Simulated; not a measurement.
# Si2H5 (SMILES [SiH2][SiH3]) at UB3LYP/STO-3G

Aim: the electronic atomisation energy of Si2H5 at UB3LYP/STO-3G, from 3 runs. 

The calculation is run with an electronic-structure code.

## (1) The structure to begin with

Si2H5: 7 atoms, total charge 0, spin state doublet. SMILES: `[SiH2][SiH3]`. The coordinates come from a PBE0-D4/def2-TZVP relaxation.

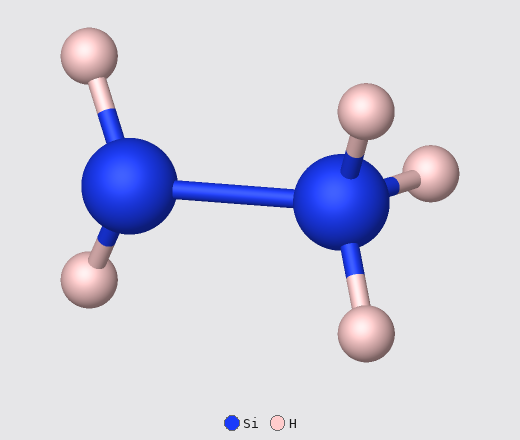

The structure, seen from a chosen angle (silicon blue, hydrogen pink).

## (2) The energy at UB3LYP/STO-3G

File in.yaml:

```yaml
crystal:
  periodic: [false, false, false]
  atoms:
    - symbol: Si
      position_ang: [-0.209600, -1.361200, -0.191100]
    - symbol: Si
      position_ang: [0.357900, 0.889200, -0.062000]
    - symbol: H
      position_ang: [-0.002600, -2.123900, 1.070300]
    - symbol: H
      position_ang: [-1.573600, -1.624600, -0.725600]
    - symbol: H
      position_ang: [0.210000, 1.502800, -1.408000]
    - symbol: H
      position_ang: [-0.495800, 1.643100, 0.898600]
    - symbol: H
      position_ang: [1.774900, 1.006800, 0.372200]
basis:
  gaussian:
    orbitals: STO-3G
magnetization:
  spin_polarized: true
  initial_magnetization: 1
hamiltonian:
  xc: {name: B3LYP}
accuracy: high
```

Launch:

```bash
$ dft run in.yaml --threads 1 --pin off --max-ram 2610MiB --events-out events.jsonl --progress --plain --runs-dir runs
```

Standard output:

```text
Warning: RAYON_NUM_THREADS=1 ignored (pool sized by the plan → 1); use --threads N
Functional definition: B3LYP
  name "B3LYP"
  parameter a0 = 0.2
  parameter ax = 0.72
  parameter ac = 0.81
  exchange = (1 - a0 - ax)*slater_x + ax*b88_x + a0*exact_x
  correlation = (1 - ac)*vwn_rpa_c + ac*lyp_c
410 factors; integrals over basis functions are off by at most 4.9e-9 eV
mean field evaluation 1: about -15651.5097 eV, gradient 1.1e1 eV
mean field evaluation 2: about -15652.0391 eV, gradient 7.1e0 eV
mean field evaluation 4: about -15652.4349 eV, gradient 1.8e-1 eV
mean field evaluation 8: about -15652.3635 eV, gradient 2.0e-3 eV
mean field evaluation 16: about -15652.3635 eV, gradient 1.2e-7 eV
mean field -15652.36346976 eV, -575.2137479608 hartree, gradient 2.5e-8 eV, S^2 0.751012; 0 other end points of the search recorded, 0 dependent functions left out
reference -15652.36350040 eV, -575.2137490866 hartree; 17, 16 occupied and 6, 7 virtual orbitals, 410 factors
Total energy: -15652.36350040 eV, -575.2137490866 hartree
```

Run time: 2.9 s. Hardware: 1 thread of Arm Neoverse V1, shared host; peak memory 0.15 GiB.

## (3) The H atom, same level

File run.yaml:

```yaml
crystal:
  periodic: [false, false, false]
  atoms:
    - {symbol: H, position_ang: [0.000000, 0.000000, 0.000000]}
basis:
  gaussian:
    orbitals: STO-3G
magnetization:
  spin_polarized: true
  initial_magnetization: 1
accuracy: high
hamiltonian:
  xc: {name: B3LYP}
```

Run the same way, it converges to -0.46753 Eh (log not shown).

## (4) The Si atom

File job.yaml:

```yaml
crystal:
  periodic: [false, false, false]
  atoms:
    - {symbol: Si, position_ang: [0.000000, 0.000000, 0.000000]}
basis:
  gaussian:
    orbitals: STO-3G
hamiltonian:
  xc: {name: B3LYP}
magnetization:
  spin_polarized: true
  initial_magnetization: 2
accuracy: high
```

Run the same way, it converges to -285.94209 Eh (log not shown).

## (5) Results

At UB3LYP/STO-3G:

| quantity | value |
| --- | --- |
| molecule: total energy | -575.21375 Eh |
| molecule: ⟨S²⟩ | 0.751 |
| H atom: total energy | -0.46753 Eh |
| H atom: ⟨S²⟩ | 0.750 |
| Si atom: total energy | -285.94209 Eh |
| Si atom: ⟨S²⟩ | 2.000 |
| electronic atomisation energy | 26.991 eV |

**Reading.** Taking the molecule apart into free atoms costs 26.99 eV (622 kcal/mol), before zero-point energy and without spin-orbit coupling. In a minimal basis such a difference can be off by several eV, whatever the method.
